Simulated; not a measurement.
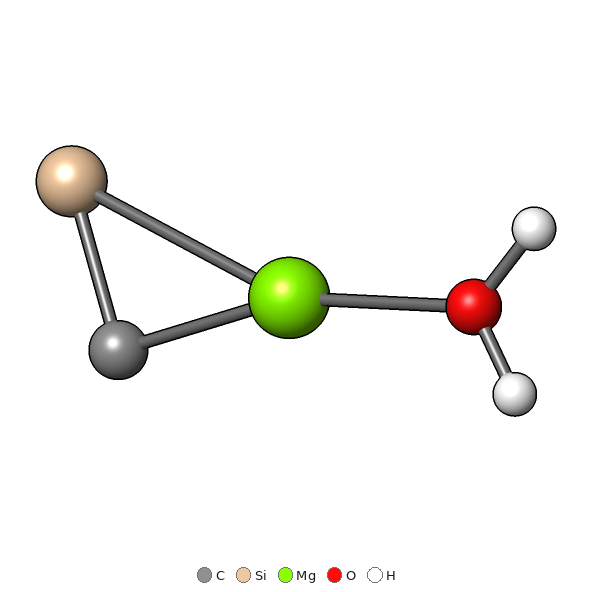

Rendered structure (ball-and-stick style). Every bond is drawn as one stick, whatever its order.

**Count the atoms of each element.**

CH2MgOSi, 6 atoms: 1 carbon, 2 hydrogen, 1 magnesium, 1 oxygen and 1 silicon.

**Give the symmetry (Schoenflies symbol).**

Cs.

**How many atoms are distinct by symmetry?**

6: 1 C, 1 Si, 1 Mg, 1 O, 1 H, 1 H.

**How many bonds of each kind are drawn?**

2 O–H, 1 C–Si, 1 Mg–Si, 1 Mg–O, 1 C–Mg. Sticks follow a distance rule.

The parts below concern this one geometry. Atoms keep their numbers from picture to picture. Computed geometry: PBE0-D4/def2-TZVP optimisation. No frequency run is at hand to confirm it as a minimum.

Geometry

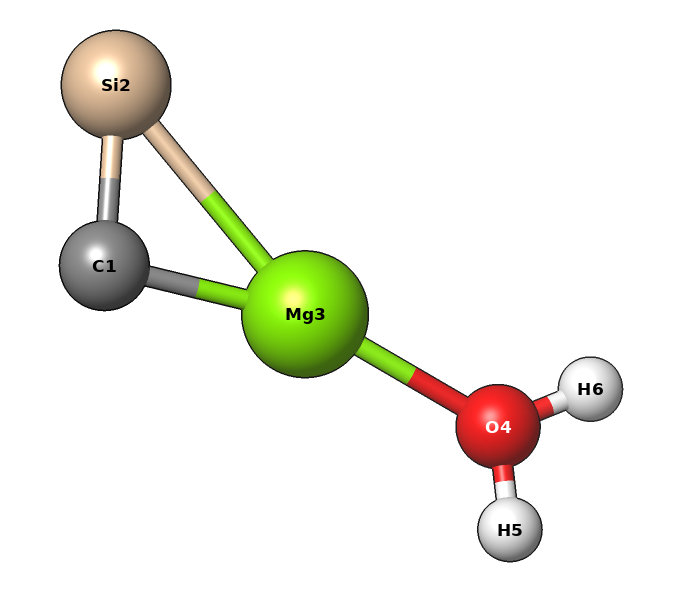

The atoms are numbered. No frequency run is at hand to confirm it as a minimum.

List the bonds and their lengths.

| bond | length (Å) |
| --- | --- |
| C1–Si2 | 1.698 |
| C1–Mg3 | 1.935 |
| Si2–Mg3 | 2.717 |
| Mg3–O4 | 2.061 |
| O4–H5 | 0.964 |
| O4–H6 | 0.963 |

Electronic properties

No frequency run is at hand to confirm it as a minimum. Method: RKS PBE0-D4/def2-TZVPP.

Computed properties:

- HOMO energy (Kohn–Sham orbital): −4.74 eV
- LUMO energy (Kohn–Sham orbital): −2.18 eV
- HOMO–LUMO gap: 2.56 eV

Dipole moment

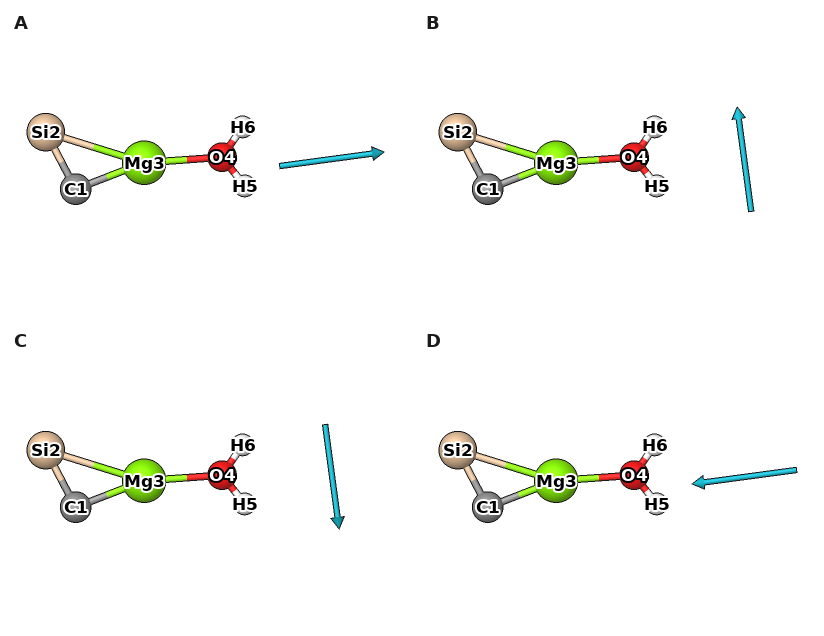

The same molecule four times, each with an arrow. No frequency run is at hand to confirm it as a minimum. Level of theory: RKS PBE0-D4/def2-TZVP.

**Which arrow points along the dipole moment, from the negative to the positive end?**

A. The dipole moment is 12.32 D; it points from the side of Si2 to the side of H6 (the outermost atoms at the two ends).

Charges

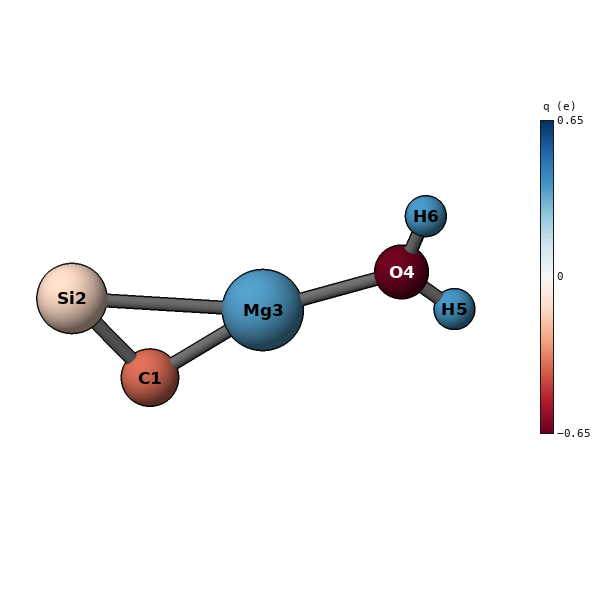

Atoms are coloured by their Mulliken charges. No frequency run is at hand to confirm it as a minimum. Method: RKS PBE0-D4/def2-TZVP.

Give the Mulliken charges atom by atom.

| atom | value (e) |
| --- | --- |
| C1 | −0.37 |
| Si2 | −0.13 |
| Mg3 | 0.36 |
| O4 | −0.63 |
| H5 | 0.38 |
| H6 | 0.38 |

Mulliken values depend strongly on the basis set and can even reverse the polarity of a bond.

Wall-clock times with 6 atoms in the input: PBE0-D4/def2-TZVPP, 2.6 s; PBE0-D4/def2-TZVP, 33 s. They ran on 2 threads of Arm Neoverse V1. Launch command: `dft run in.yaml --threads 2 --pin off --events-out ev --progress --plain --max-ram 4352MiB`. Each time covers all that its run computed. The hosts were shared, so the times are rough. The program was a development build.
